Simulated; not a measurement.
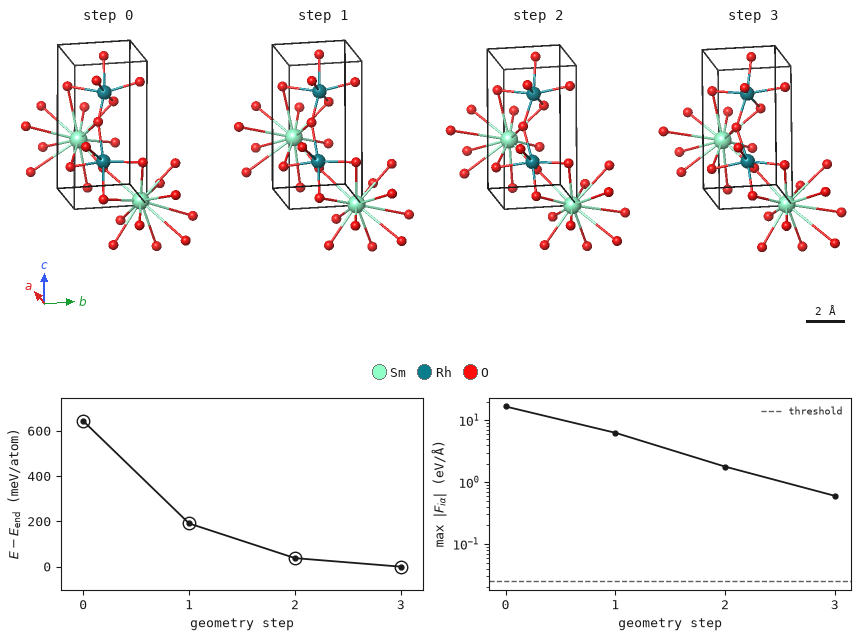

Frames of a relaxation of crystalline SmRhO3 (a generated structure, set up in P1) (coarse preliminary run), marked on the history of the run. The picture is a ball-and-stick view of the cell of the calculation, reduced to other axes, seen from a free direction. Lengths and directions refer to the drawn axes.

Computed with an electronic-structure code, DFT PBE, scalar-relativistic, plane waves, PAW; 4f electrons in the core of a trivalent norm-conserving potential. Set-up: plane-wave cutoff 690 eV; k-point mesh 6 × 6 × 4; occupations gaussian; smearing width 0.2 eV; no spin polarisation; cell and atoms relaxed; force threshold 0.025 eV/Å; at most 60 steps.

Describe the path.

Answer. The run was cut off at its time limit before the relaxation converged, so the last structure is only a point on the way. The largest moves relative to the cell, 0.39 Å, are those of Rh and O atoms. By element the largest moves are O 0.39 Å, Rh 0.39 Å, Sm 0.16 Å. Cell: a 3.960 → 3.965 Å (+0.1 %), b 3.961 → 4.007 Å (+1.1 %), c 8.032 → 7.784 Å (−3.1 %), α 90.2° → 91.6°, β 90.4° → 90.9°, γ 90.6° → 88.9°. Volume −1.9 %. Near-neighbour distances that change, for instance: O–Rh 2.441 → 2.008 Å, Rh–Sm 2.862 → 3.249 Å, O–Rh 1.607 → 1.977 Å, O–Sm 2.920 → 2.606 Å. Bond angles that change, for instance: O–Rh–O 68.8° → 92.0°, O–Rh–O 113.2° → 91.9°, Sm–O–Rh 76.9° → 96.9°. The space group stays P1 (No. 1). Over 3 geometry steps the energy falls by 644 meV per atom. Largest force component: 17 eV/Å at the start, 0.6 eV/Å at the end. The pressure goes from 20.34 to 1.90 GPa. Cost: 9.6 min on 1 thread of Arm Neoverse V1, with other jobs on the host, peak memory 0.94 GiB. From step 0 to 1: a Sm atom moves most (0.20 Å), volume +0.6 %, energy −453 meV per atom. From step 1 to 2: Rh and O atoms move most (0.20 Å), volume −2.8 %, energy −153 meV per atom. From step 2 to 3: an O atom moves most (0.20 Å), volume +0.3 %, energy −37.8 meV per atom.
